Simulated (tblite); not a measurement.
**IPEA1-xTB run of C2HCl3 (trichloroethylene)**

What is the electronic atomisation energy of C2HCl3 (trichloroethylene) at IPEA1-xTB? Input form: a Python script.

The calculation is run with tblite 0.8.0.

13 further runs of the same task are left out: 13 set aside as unsound or not needed.

### 1 The molecule

The species is C2HCl3 (6 atoms), meant as a singlet with charge 0. As SMILES, `ClC=C(Cl)Cl`. The shape is that of a PBE0-D4/def2-TZVP optimisation.

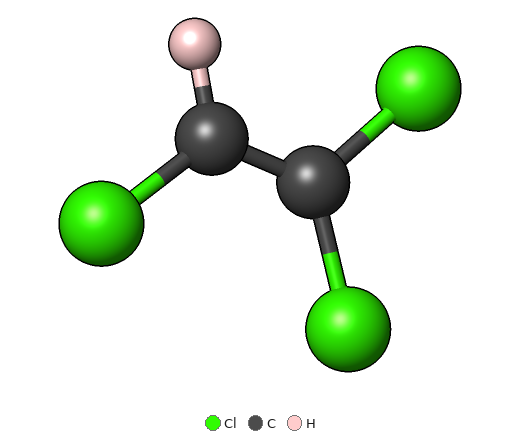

The structure, seen from a chosen angle (chlorine green, carbon dark grey, hydrogen pink).

### 2 Energy and forces at IPEA1-xTB

input.xyz reads:

```xyz
6

Cl    -0.086050    -1.850510     1.071670
C      0.267110    -0.248280     0.621290
C     -0.168550     0.318890    -0.498910
Cl    -1.143180    -0.468680    -1.650530
Cl     0.246250     1.942420    -0.857320
H      0.884420     0.306170     1.313800
```

script.py reads:

```python
import json
import numpy as np
from tblite.interface import Calculator
from tblite.interface import symbols_to_numbers

symbols = list(map(str, np.loadtxt("input.xyz", skiprows=2, usecols=0, dtype=str, ndmin=1)))
numbers = np.array(symbols_to_numbers(symbols))
positions = np.loadtxt("input.xyz", skiprows=2, usecols=(1, 2, 3), ndmin=2) / 0.52917721

xtb = Calculator("IPEA1-xTB", numbers, positions, charge=0, uhf=0)
xtb.set("verbosity", 0)
xtb.set("accuracy", 0.1)
xtb.add("spin-polarization", 1.0)
res = xtb.singlepoint()

print(f"total energy: {res.get('energy') * 27.211386:.8f} eV")
eps = np.atleast_2d(res.get("orbital-energies")) * 27.211386
occ = np.atleast_2d(res.get("orbital-occupations"))
filled = occ.sum(axis=0) if eps.shape[0] == 1 else occ[0]
homo = np.nonzero(filled > 0.5)[0].max()
print("  MO   occupation   energy/eV")
for i in range(max(0, homo - 4), min(eps.shape[1], homo + 5)):
    print(f"{i + 1:4d} {filled[i]:10.4f} {eps[0, i]:12.4f}")
mu = res.get("dipole") * 2.541746
print(f"|mu|: {np.linalg.norm(mu):.4f} D, components " + " ".join(f"{c:.4f}" for c in mu))
q = res.get("charges")
g = res.get("gradient")
print("atom     charge      dE/dx        dE/dy        dE/dz   (Eh/bohr)")
for i, s in enumerate(symbols):
    print(f"{s:<2}{i + 1:<3} {q[i]:9.4f} {g[i, 0]:12.7f} {g[i, 1]:12.7f} {g[i, 2]:12.7f}")
print(f"gradient norm {np.linalg.norm(g):.6f} Eh/bohr")
out = {k: np.asarray(res.get(k)).tolist() for k in ("energy", "gradient", "charges", "dipole", "orbital-energies", "orbital-occupations")}
out.update(symbols=symbols, positions=(positions * 0.529177210903).tolist())
json.dump(out, open("results.json", "w"))
```

Launch:

```sh
python script.py
```

The log of the run:

```text
total energy: -501.61285654 eV
  MO   occupation   energy/eV
  11     1.0000     -13.5190
  12     1.0000     -13.5138
  13     1.0000     -13.2623
  14     1.0000     -13.1303
  15     1.0000     -11.7617
  16     0.0000      -7.1482
  17     0.0000      -6.4190
  18     0.0000      -5.9370
  19     0.0000      -4.8038
|mu|: 2.0531 D, components 1.1736 1.0354 1.3289
atom     charge      dE/dx        dE/dy        dE/dz   (Eh/bohr)
Cl1     -0.0862   -0.0021989   -0.0187005    0.0085581
C 2      0.0335    0.0035426    0.0024741    0.0044432
C 3      0.1077    0.0025179   -0.0002931    0.0045082
Cl4     -0.0715   -0.0145261   -0.0142067   -0.0155444
Cl5     -0.0791    0.0092368    0.0259425   -0.0012507
H 6      0.0955    0.0014277    0.0047837   -0.0007144
gradient norm 0.043963 Eh/bohr
```

Run time: 0.18 s. Hardware: 1 thread of Intel Xeon Platinum 8259CL at 2.50GHz (Skylake/Cascade Lake), shared host.

### 3 The C atom: a single-point energy at IPEA1-xTB

script.py reads:

```python
# IPEA1-xTB single point
import json
import numpy as np
from tblite.interface import Calculator
from tblite.interface import symbols_to_numbers

geometry = """
C      0.000000     0.000000     0.000000
"""
lines = [l.split() for l in geometry.strip().splitlines()]
symbols = [l[0] for l in lines]
numbers = np.array(symbols_to_numbers(symbols))
positions = np.array([l[1:4] for l in lines], float) / 0.529177210903

calculator = Calculator("IPEA1-xTB", numbers, positions, charge=0, uhf=2)
calculator.set("accuracy", 0.1)
calculator.add("spin-polarization", 1.0)
res = calculator.singlepoint()

print(f"Total energy: {res.get('energy'):.8f} Eh")
eps = np.atleast_2d(res.get("orbital-energies")) * 27.211386
occ = np.atleast_2d(res.get("orbital-occupations"))
filled = occ.sum(axis=0) if eps.shape[0] == 1 else occ[0]
homo = np.nonzero(filled > 0.5)[0].max()
print("  MO   occupation   energy/eV")
for i in range(max(0, homo - 4), min(eps.shape[1], homo + 5)):
    print(f"{i + 1:4d} {filled[i]:10.4f} {eps[0, i]:12.4f}")
mu = res.get("dipole") * 2.541746
print(f"dipole: {np.linalg.norm(mu):.4f} D, components " + " ".join(f"{c:.4f}" for c in mu))
q = res.get("charges")
print("Charges:", " ".join(f"{s}{i + 1}={c:+.4f}" for i, (s, c) in enumerate(zip(symbols, q))))
out = {k: np.asarray(res.get(k)).tolist() for k in ("energy", "gradient", "charges", "dipole", "orbital-energies", "orbital-occupations")}
out.update(symbols=symbols, positions=(positions * 0.529177210903).tolist())
json.dump(out, open("results.json", "w"))
```

Launch:

```sh
python script.py
```

The log of the run:

```text
------------------------------------------------------------
  cycle        total energy    energy error   density error
------------------------------------------------------------
      1     -1.939402042887  -1.9394020E+00   8.1649658E-01
      2     -1.939402042887   4.8849813E-15   4.8989795E-01
      3     -1.939402042887   6.6613381E-16   2.9390938E-05
      4     -1.939402042887   4.8849813E-15   8.6460401E-14
------------------------------------------------------------

 total:                                   0.001 sec
Total energy: -1.93940204 Eh
  MO   occupation   energy/eV
   1     1.0000     -17.3300
   2     0.6667     -11.0111
   3     0.6667     -11.0111
   4     0.6667     -11.0111
   5     0.0000      -4.7289
dipole: 0.0000 D, components 0.0000 0.0000 0.0000
Charges: C1=+0.0000
```

Wall time 0.16 s (1 thread of Intel Xeon Platinum 8259CL at 2.50GHz (Skylake/Cascade Lake), shared host).

### 4 The Cl atom: a single-point energy at IPEA1-xTB

script.py reads:

```python
import json
import numpy as np
from tblite.interface import Calculator

symbols = ["Cl"]
numbers = np.array([17])
positions = np.array([  # bohr
    [0.000000, 0.000000, 0.000000],
])

calc = Calculator("IPEA1-xTB", numbers, positions, charge=0, uhf=1)
calc.set("accuracy", 0.1)
calc.add("spin-polarization", 1.0)
sp = calc.singlepoint()

print(f"Energy: {sp.get('energy'):.8f} Eh")
eps = np.atleast_2d(sp.get("orbital-energies")) * 27.211386
occ = np.atleast_2d(sp.get("orbital-occupations"))
filled = occ.sum(axis=0) if eps.shape[0] == 1 else occ[0]
homo = np.nonzero(filled > 0.5)[0].max()
print(f"HOMO {eps[0, homo]:.4f} eV")
if homo + 1 < eps.shape[1]:
    print(f"LUMO {eps[0, homo + 1]:.4f} eV, gap {eps[0, homo + 1] - eps[0, homo]:.4f} eV")
mu = sp.get("dipole") * 2.541746
print(f"dipole: {np.linalg.norm(mu):.4f} D, components " + " ".join(f"{c:.4f}" for c in mu))
q = sp.get("charges")
print("Charges:", " ".join(f"{s}{i + 1}={c:+.4f}" for i, (s, c) in enumerate(zip(symbols, q))))
out = {k: np.asarray(sp.get(k)).tolist() for k in ("energy", "gradient", "charges", "dipole", "orbital-energies", "orbital-occupations")}
out.update(symbols=symbols, positions=(positions * 0.529177210903).tolist())
json.dump(out, open("results.json", "w"))
```

Run the same way, it converges to -4.28127 Eh (log not shown).

### 5 The H atom: the energy at IPEA1-xTB

calc.py reads:

```python
import json
import numpy as np
from tblite.interface import Calculator

symbols = ["H"]
numbers = np.array([1])
positions = np.array([
    [0.000000, 0.000000, 0.000000],
]) / 0.52917721  # angstrom to bohr

tb = Calculator("IPEA1-xTB", numbers, positions, charge=0, uhf=1)
tb.set("verbosity", 0)
tb.set("accuracy", 0.1)
tb.add("spin-polarization", 1.0)
wfn = tb.singlepoint()

print(f"total energy: {wfn.get('energy') * 627.5095:.8f} kcal/mol")
eps = np.atleast_2d(wfn.get("orbital-energies")) * 27.211386
occ = np.atleast_2d(wfn.get("orbital-occupations"))
filled = occ.sum(axis=0) if eps.shape[0] == 1 else occ[0]
homo = np.nonzero(filled > 0.5)[0].max()
print("  MO   occupation   energy/eV")
for i in range(max(0, homo - 4), min(eps.shape[1], homo + 5)):
    print(f"{i + 1:4d} {filled[i]:10.4f} {eps[0, i]:12.4f}")
mu = wfn.get("dipole") * 2.541746
print(f"Dipole moment: {np.linalg.norm(mu):.4f} D, components " + " ".join(f"{c:.4f}" for c in mu))
q = wfn.get("charges")
print("Charges:", " ".join(f"{s}{i + 1}={c:+.4f}" for i, (s, c) in enumerate(zip(symbols, q))))
out = {k: np.asarray(wfn.get(k)).tolist() for k in ("energy", "gradient", "charges", "dipole", "orbital-energies", "orbital-occupations")}
out.update(symbols=symbols, positions=(positions * 0.529177210903).tolist())
json.dump(out, open("results.json", "w"))
```

Run the same way, it converges to -0.42249 Eh (log not shown).

### 6 What came out

At IPEA1-xTB:

| quantity | value |
| --- | --- |
| molecule: total energy | -18.43393 Eh |
| molecule: dipole moment | 2.05 D |
| molecule: HOMO energy | -11.76 eV |
| molecule: LUMO energy | -7.15 eV |
| molecule: HOMO–LUMO gap | 4.61 eV |
| molecule: largest force on an atom | 1.418 eV/Å |
| C atom: total energy | -1.93940 Eh |
| C atom: dipole moment | 0.00 D |
| C atom: HOMO energy (as the program lists it) | -11.01 eV |
| C atom: LUMO energy (as the program lists it) | -4.73 eV |
| C atom: largest force on an atom | 0.000 eV/Å |
| Cl atom: total energy | -4.28127 Eh |
| Cl atom: dipole moment | 0.00 D |
| Cl atom: HOMO energy (as the program lists it) | -13.90 eV |
| Cl atom: LUMO energy (as the program lists it) | -2.18 eV |
| Cl atom: largest force on an atom | 0.000 eV/Å |
| H atom: total energy | -0.42249 Eh |
| H atom: dipole moment | 0.00 D |
| H atom: HOMO energy (as the program lists it) | -12.47 eV |
| H atom: largest force on an atom | 0.000 eV/Å |
| electronic atomisation energy | 35.071 eV |

**Reading.** Taking the molecule apart into free atoms costs 35.07 eV (3384 kJ/mol), before zero-point energy and without spin-orbit coupling. The largest force (molecule) is 1.42 eV/Å: the shape isn't a stationary point for this species at this level. Tight-binding and semi-empirical models aren't fitted to free atoms, so this value can be far from the true one. Mulliken charges (molecule) run from -0.09 on Cl1 to +0.11 on C3.
